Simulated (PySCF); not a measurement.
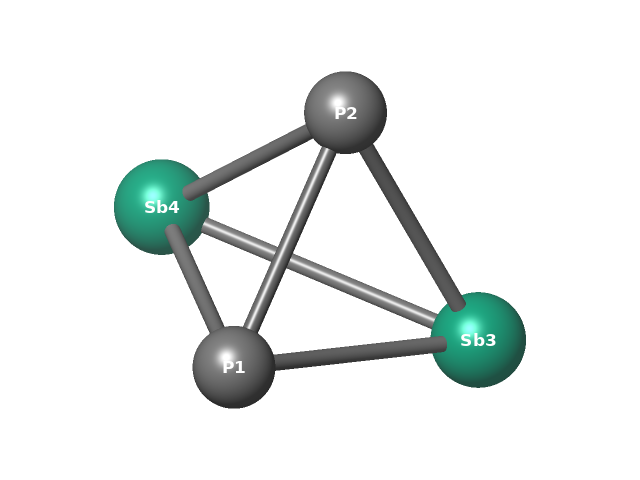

The atoms are numbered. The computed structure is the end point of a PBE0-D3(BJ)/def2-SVP optimisation. No frequency run is at hand to confirm it as a minimum.

Give these bond angles: P2–P1–Sb3, Sb3–P1–Sb4, P1–Sb3–P2, P1–Sb3–Sb4.

```csv
angle,degrees
P2–P1–Sb3,63.9
Sb3–P1–Sb4,66.7
P1–Sb3–P2,52.1
P1–Sb3–Sb4,56.7
```

Cost: the PBE0-D3(BJ)/def2-SVP geometry optimisation behind this (4 atoms in its input) needed 20 s of wall time on one thread of Arm Neoverse V1, with a peak memory of 0.34 GiB. The host was shared with other jobs.
